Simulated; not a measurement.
# Dielectric response of MgSe (110) films, part 4 of 4

How well do thin rocksalt MgSe (110) films screen a perpendicular field?

Plane-wave DFT, PBEsol, built-in PAW.

So far. Step 15 (Atoms held, 24 atoms, units 12, field -0.1 V/Å): The dipole is -0.241 e·Å, and the gap on the mesh 0.932 eV.

### 16. Response with the atoms held, 24 atoms, units 12

This step: plane-wave DFT, PBEsol, built-in PAW; response to a field along the normal, atoms held.

Local field over the applied field, running mean. From the potentials at -0.1 and 0.1 V/Å; running mean over 1.93 Å, taken twice. The local field over applied field by z:

```
z (Å)  local field over applied field
    6                           0.942
    8                           0.448
   10                           0.114
   12                           0.148
   14                           0.142
   16                           0.147
   18                           0.148
   20                           0.148
   22                           0.148
   24                           0.147
   26                           0.141
   28                           0.145
   30                           0.151
   32                           0.697
   34                           0.986
```

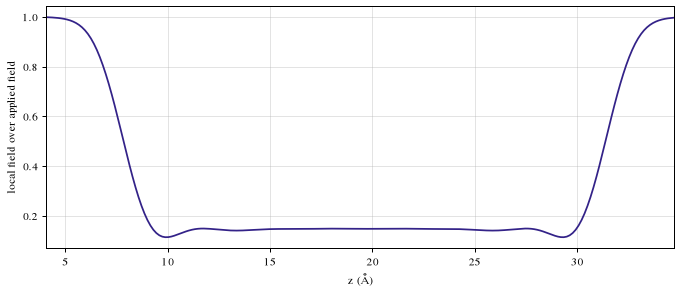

Local field over applied field against z.

The induced dipole is that of a conductor 20.70 Å thick.

### 17. Relaxing in the field, 24 atoms, units 12, field 0.05 V/Å

This step: plane-wave DFT, PBEsol, built-in PAW.

The same pair of relaxations in the field for this thickness.

Contents of input.yaml:

```yaml
crystal:
  lattice:
    - [3.86080303, 0.0, 0.0]
    - [0.0, 5.46, 0.0]
    - [0.0, 0.0, 39.234416639]
  atoms:
    - { symbol: Mg, position: [0.5, 0.5, 0.2373264746] }
    - { symbol: Se, position: [0.5, 0.0, 0.2277880417] }
    - { symbol: Mg, position: [0.0, 0.0, 0.2736525226] }
    - { symbol: Se, position: [0.0, 0.5, 0.2803817263] }
    - { symbol: Mg, position: [0.5, 0.5, 0.3309484397] }
    - { symbol: Se, position: [0.5, 0.0, 0.3273535484] }
    - { symbol: Mg, position: [0.0, 0.0, 0.375681233] }
    - { symbol: Se, position: [0.0, 0.5, 0.3780775074] }
    - { symbol: Mg, position: [0.5, 0.5, 0.4274784249] }
    - { symbol: Se, position: [0.5, 0.0, 0.4259008412] }
    - { symbol: Mg, position: [0.0, 0.0, 0.4746468729] }
    - { symbol: Se, position: [0.0, 0.5, 0.4759233969] }
    - { symbol: Mg, position: [0.5, 0.5, 0.5253531254] }
    - { symbol: Se, position: [0.5, 0.0, 0.5240765941] }
    - { symbol: Mg, position: [0.0, 0.0, 0.5725215735] }
    - { symbol: Se, position: [0.0, 0.5, 0.5740991527] }
    - { symbol: Mg, position: [0.5, 0.5, 0.6243187682] }
    - { symbol: Se, position: [0.5, 0.0, 0.6219224897] }
    - { symbol: Mg, position: [0.0, 0.0, 0.6690515615] }
    - { symbol: Se, position: [0.0, 0.5, 0.6726464536] }
    - { symbol: Mg, position: [0.5, 0.5, 0.7263474816] }
    - { symbol: Se, position: [0.5, 0.0, 0.719618277] }
    - { symbol: Mg, position: [0.0, 0.0, 0.7626735288] }
    - { symbol: Se, position: [0.0, 0.5, 0.7722119642] }
kpoints:
  mp_grid: { grid: [8, 6, 1] }
hamiltonian:
  xc: pbesol
scf:
  occupations: { method: fixed }
  convergence: { dr2_threshold: 1.0e-10 }
efield:
  axis: 3
  dipole_correction: true
  ramp_position: 0.97
  ramp_width: 0.06
  amplitude: 0.05
relax:
  f_tol: 0.0006
  max_steps: 70
output:
  write_potential: true
  write_density: true
  volumetric_format: npy
```

The run is started by

```
$ dft run input.yaml --threads 4 --pin off --max-ram 12288MiB --backend cpu --events-out ev --progress --plain --runs-dir out
```

Numbers of over 12 decimals in the logs are rounded to 6 here.

Log:

```text
[...]
Crystal: 24 atoms, lattice volume = 827.061 Å³
Basis set: ecut = 420 eV, 16189 PW (Γ), exchange–correlation on 54×80×540 points (8 copies of the dense FFT grid, shifted against one another)
Bands: 188, of which v1, the nominal top of the filled ones, is band 156 counted from 1 (155 counted from 0)
Symmetry: 4 space group operations
k-points: 20 of 48
[...]
- { symbol: Se, position: [0.0, 0.500000, 0.574058] }
    - { symbol: Mg, position: [0.5, 0.500000, 0.624348] }
    - { symbol: Se, position: [0.5, 0.0, 0.621908] }
    - { symbol: Mg, position: [0.0, 0.0, 0.669111] }
    - { symbol: Se, position: [0.0, 0.500000, 0.672600] }
    - { symbol: Mg, position: [0.5, 0.500000, 0.726375] }
    - { symbol: Se, position: [0.5, 0.0, 0.719629] }
    - { symbol: Mg, position: [0.0, 0.0, 0.762745] }
    - { symbol: Se, position: [0.0, 0.500000, 0.772170] }
[key lines of the parts left out:]
SCF converged after 6 iterations
Free energy (F): -88063.256695 eV
Fermi energy:    2.738057 eV
Dipole field:    D = 0.028960 V/Å  (p = 0.132367 e·Å, saw-weighted, corrected)
```

It took 6.9 min on 4 threads of Arm Neoverse V1, shared host; peak memory 3.8 GiB.

No atom moved by 0.005 Å in the relaxation.

The relaxation took 4 steps and lowered the energy by 3.0e-4 eV; the largest force on the free atoms ends at 3.1e-4 eV/Å.

The dipole is 0.132 e·Å, and the gap on the mesh 1.159 eV.

### 18. Relaxing in the field, 24 atoms, units 12, field -0.05 V/Å

The opposite sign, again from the field-free geometry; the difference of the two cancels what relaxes without a field.

Edit input.yaml of step 17 so:

```diff
@@ -42,3 +42,3 @@
   ramp_width: 0.06
-  amplitude: 0.05
+  amplitude: -0.05
 relax:
```

Log:

```text
[...]
Crystal: 24 atoms, lattice volume = 827.061 Å³
Basis set: ecut = 420 eV, 16189 PW (Γ), exchange–correlation on 54×80×540 points (8 copies of the dense FFT grid, shifted against one another)
Bands: 188, of which v1, the nominal top of the filled ones, is band 156 counted from 1 (155 counted from 0)
Symmetry: 4 space group operations
k-points: 20 of 48
[...]
- { symbol: Se, position: [0.0, 0.500000, 0.574149] }
    - { symbol: Mg, position: [0.5, 0.500000, 0.624304] }
    - { symbol: Se, position: [0.5, 0.0, 0.621953] }
    - { symbol: Mg, position: [0.0, 0.0, 0.669010] }
    - { symbol: Se, position: [0.0, 0.500000, 0.672715] }
    - { symbol: Mg, position: [0.5, 0.500000, 0.726347] }
    - { symbol: Se, position: [0.5, 0.0, 0.719630] }
    - { symbol: Mg, position: [0.0, 0.0, 0.762623] }
    - { symbol: Se, position: [0.0, 0.500000, 0.772287] }
[key lines of the parts left out:]
SCF converged after 6 iterations
Free energy (F): -88063.256695 eV
Fermi energy:    2.738057 eV
Dipole field:    D = -0.028960 V/Å  (p = -0.132367 e·Å, saw-weighted, corrected)
```

It took 6.8 min on 4 threads; peak memory 3.8 GiB.

Hardly anything moved in the relaxation; the energy changed by under 0.2 meV an atom.

The relaxation took 4 steps and lowered the energy by 3.0e-4 eV; the largest force on the free atoms ends at 3.1e-4 eV/Å.

The dipole is -0.132 e·Å, and the gap on the mesh 1.159 eV.

### 19. Response with the atoms relaxed, 24 atoms, units 12

This step: plane-wave DFT, PBEsol, built-in PAW; response to a field along the normal, atoms relaxed.

Numbers from this step:

| Item | Value |
| --- | --- |
| equivalent conductor thickness p/(ε₀AE) | 22.72 Å |
| inner field over outer field | 0.07062 |
| local ε in the middle | 14.16 |

Local field over the applied field, running mean. From the potentials at -0.05 and 0.05 V/Å; running mean over 1.93 Å, taken twice. Table of local field over applied field by z:

```
z (Å)  local field over applied field
    6                           0.930
    8                           0.436
   10                         -0.0236
   12                           0.116
   14                          0.0232
   16                          0.0828
   18                          0.0399
   20                          0.0720
   22                          0.0413
   24                          0.0840
   26                          0.0250
   28                           0.111
   30                          0.0232
   32                           0.695
   34                           0.985
```

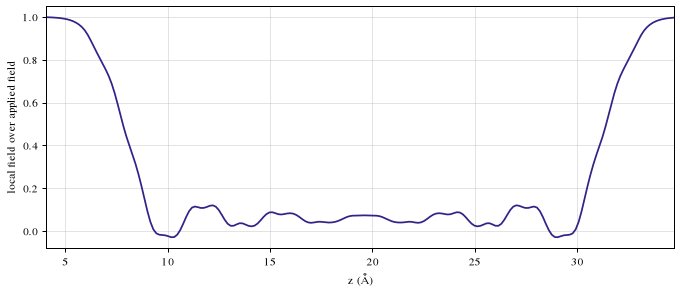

Local field over applied field against z.

The induced dipole is that of a conductor 22.72 Å thick.

### 20. Electronic ε from the series

This step: plane-wave DFT, PBEsol, built-in PAW; permittivity from the thickness series, atoms held.

Each added layer adds t(1 − 1/ε) to the dipole term, so the slope against thickness gives ε without a choice of where the film ends.

This step gave:

```
slope                : 0.8487
intercept of the fit : 2.567 Å
ε of the interior    : 6.607
```

Equivalent conductor thickness against distance between the outer atoms:

```
distance between the outer atoms (Å)  equivalent conductor thickness (Å)
                                7.82                                9.22
                               13.68                                14.2
                               21.36                                20.7
```

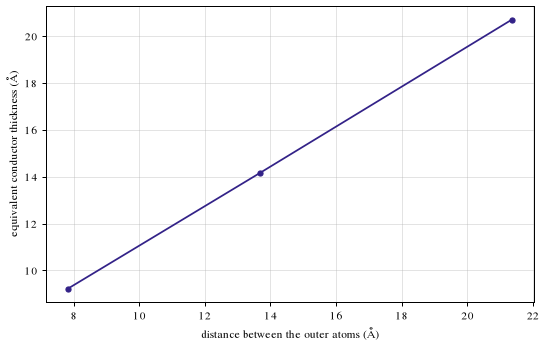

Equivalent conductor thickness against distance between the outer atoms.

By hand, from the thinnest and the thickest film: slope = (20.702 − 9.216) / (21.360 − 7.822) = 0.848, so ε = 1/(1 − 0.848) = 6.60.

### 21. Static ε from the series

This step: plane-wave DFT, PBEsol, built-in PAW; permittivity from the thickness series, atoms relaxed.

The same fit for the relaxed films. The nearer its slope lies to 1, the more ε hangs on small errors.

This step gave:

- slope: 0.9280
- intercept of the fit: 2.902 Å
- ε of the interior: 13.88

Equivalent conductor thickness against distance between the outer atoms:

```
distance between the outer atoms (Å)  equivalent conductor thickness (Å)
                                7.82                                10.2
                               21.36                                22.7
```

By hand, from the thinnest and the thickest film: slope = (22.725 − 10.160) / (21.361 − 7.821) = 0.928, so ε = 1/(1 − 0.928) = 13.9. One nm of such a film has the capacitance of 3.9/13.9 = 0.28 nm of SiO₂ (its equivalent oxide thickness).

### 22. Varying the input

This step: plane-wave DFT, PBEsol, built-in PAW.

System of this step: MgSe (110), 5 units. The cell holds 10 atoms: 5 Mg and 5 Se. Cell: a = 3.861 Å, b = 5.460 Å, c = 25.722 Å, α = 90.0°, β = 90.0°, γ = 90.0°. It derives from MgSe (rocksalt MgSe). Vacuum lies along c.

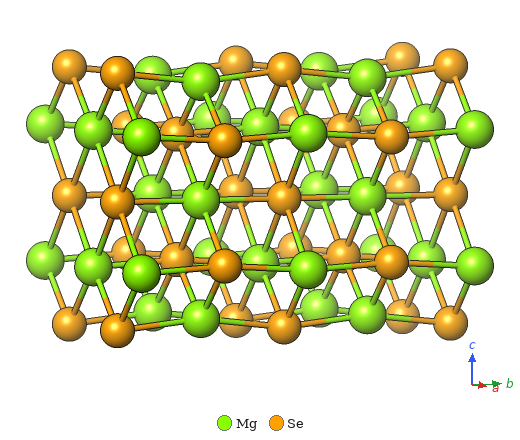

The cell of this step (magnesium green, selenium orange). 2×2×1 cells are drawn. Some periodic images of atoms are drawn too.

A run with a changed input: it repeats the earlier run at 0.1 V/Å, 5 units with scf.mixing.preconditioner to ldos, scf.mixing.algorithm to broyden, scf.mixing.beta to 0.5 and scf.mixing.ndim to 16.

Contents of input.yaml:

```yaml
crystal:
  lattice:
    - [3.86080303, 0.0, 0.0]
    - [0.0, 5.46, 0.0]
    - [0.0, 0.0, 25.7216060506]
  atoms:
    - { symbol: Mg, position: [0.5, 0.5, 0.3599008299] }
    - { symbol: Se, position: [0.5, 0.0, 0.3479473883] }
    - { symbol: Mg, position: [0.0, 0.0, 0.4193358926] }
    - { symbol: Se, position: [0.0, 0.5, 0.4259294046] }
    - { symbol: Mg, position: [0.5, 0.5, 0.4999999693] }
    - { symbol: Se, position: [0.5, 0.0, 0.5000001223] }
    - { symbol: Mg, position: [0.0, 0.0, 0.5806639267] }
    - { symbol: Se, position: [0.0, 0.5, 0.5740706575] }
    - { symbol: Mg, position: [0.5, 0.5, 0.6400991762] }
    - { symbol: Se, position: [0.5, 0.0, 0.6520526324] }
kpoints:
  mp_grid: { grid: [8, 6, 1] }
hamiltonian:
  xc: pbesol
scf:
  occupations: { method: fixed }
  convergence: { dr2_threshold: 1.0e-10 }
  mixing: { preconditioner: ldos, algorithm: broyden, beta: 0.5, ndim: 16 }
efield:
  axis: 3
  dipole_correction: true
  ramp_position: 0.9592
  ramp_width: 0.0816
  amplitude: 0.1
output:
  write_potential: true
  write_density: true
  volumetric_format: npy
```

Log:

```text
Error: inconsistent input (scf.mixing.preconditioner, scf.occupations.method): ldos needs the smeared local DOS at the Fermi level to build its model. With no smearing kernel (method: fixed, a smearing width below the step floor, tetrahedron integration, or explicit occupations) the LDOS field is never tabulated. Use a smearing scheme with a finite width, or preconditioner: auto
```

Run time: 0.03 s. Hardware: 4 threads; peak memory 0.031 GiB.

The program refused the input before any cycle.

The program's message: “Error: inconsistent input (scf.mixing.preconditioner, scf.occupations.method): ldos needs the smeared local DOS at the Fermi level to build its model. With no smearing kernel (method: fixed, a smearin …”

### 23. Varying the input: scf.n_extra_bands = 1

Another changed input: it repeats the earlier run at 0.1 V/Å, 5 units with scf.n_extra_bands to 1.

Edit input.yaml of step 22 so:

```diff
@@ -23,3 +23,3 @@
   convergence: { dr2_threshold: 1.0e-10 }
-  mixing: { preconditioner: ldos, algorithm: broyden, beta: 0.5, ndim: 16 }
+  n_extra_bands: 1
 efield:
```

Log:

```text
[...]
Crystal: 10 atoms, lattice volume = 542.211 Å³
Basis set: ecut = 420 eV, 10639 PW (Γ)
Bands: 66, of which v1, the nominal top of the filled ones, is band 65 counted from 1 (64 counted from 0)
Symmetry: 4 space group operations
k-points: 20 of 48
[...]
SCF iter   1: F=—  HF=-36694.265585 eV  |F-HF|=—  |Δ(HF+E_count)|=         —  Δρ=2.38e-2  dr2=7.40e0  ethr=3.10e-3  p=0.117 e·Å  D=3.90e-2 V/Å  ΔV_dip=-1.00 eV  dr2_dipole=1.17e-3  V_vac-E_F(+/−)=7.65/6.36 eV  ⟨swp⟩=4.9  Hψ=4528  notcnv=0
[...]
SCF iter  13: F=-36691.677501 eV  HF=-36691.677501 eV  |F-HF|=8.73e-11  |Δ(HF+E_count)|=   3.12e-9  Δρ=1.13e-7  dr2=7.94e-11  ethr=1.00e-12  p=0.107 e·Å  D=3.58e-2 V/Å  ΔV_dip=-0.92 eV  dr2_dipole=1.05e-14  V_vac-E_F(+/−)=5.42/4.05 eV  ⟨swp⟩=2.0  Hψ=3776  notcnv=0
SCF 1 converged in 13 iterations: F = -36691.677501 eV  dr2 = 7.94e-11
[...]
SCF converged after 13 iterations
[...]
Free energy (F): -36691.677501 eV
[...]
Internal energy: -36691.677501 eV  (E = F + TS)
E sigma→0 (E₀):  -36691.677501 eV
Fermi energy:    0.096531 eV
Dipole field:    D = 0.035827 V/Å  (p = 0.107355 e·Å, saw-weighted, corrected)
Work function:   not extracted (applied field tilts the vacuum); planar V_es + V_field profile in the machine report
[...]
--- Band table (eV; the first three rows and the last of 20) ---
  k-point 0: bands = [... 61 lower, -0.7071, -0.3538, -0.0108, 0.0965, 0.8240]
  k-point 1: bands = [... 61 lower, -0.7387, -0.4104, -0.0561, 0.0546, 1.4326]
  k-point 2: bands = [... 61 lower, -0.7702, -0.5926, -0.1177, -0.0077, 2.1355]
  k-point 19: bands = [... 61 lower, -1.3803, -1.2897, -1.0012, -0.4688, 2.6817]
```

It took 30 s on 4 threads; peak memory 1.5 GiB.

This step gave:

```
gap on the k-mesh       : 0.7275 eV
dipole along the normal : 0.1074 e·Å
```

```
                     quantity  this run  earlier run  difference
dipole along the normal (e·Å)    0.1074       0.1074     -2.7e-7
       gap on the k-mesh (eV)    0.7275       0.7275     -1.2e-6
```

Nothing in the table moves by 0.01 in its unit (for the dipole 0.5 % and 5e-5 e·Å).

### 24. Outcome

| Item | Value |
| --- | --- |
| electronic ε from the thickness series | 6.61 |
| static ε from the thickness series | 13.9 |
| local electronic ε, middle of 12 units | 6.77 |

In words: The films give an electronic ε of 6.61 and a static ε of 13.9. The slope of the series and the field inside the thickest film give 6.61 and 6.77, in agreement. Ions raise ε from 6.61 to 13.9. The static value rests on two thicknesses alone. The in-plane lattice constants are held at typed bulk values. Semilocal functionals tend to overestimate the electronic ε a little.

[Logs are printed without paths, hosts, clocks, repeated set-up lines and the standing remarks that a program may print on its own settings, such as how far it seeks lower states.]

[Hosts, paths, dates, database ids (printed as entryN), source tags and the programs' standing remarks are cut or masked in the printed files.]

[Maps of the electrostatic potential energy from the program leave out the sawtooth potential of an applied field or a dipole correction, so their vacuum need not be flat; planar profiles and work functions include it.]
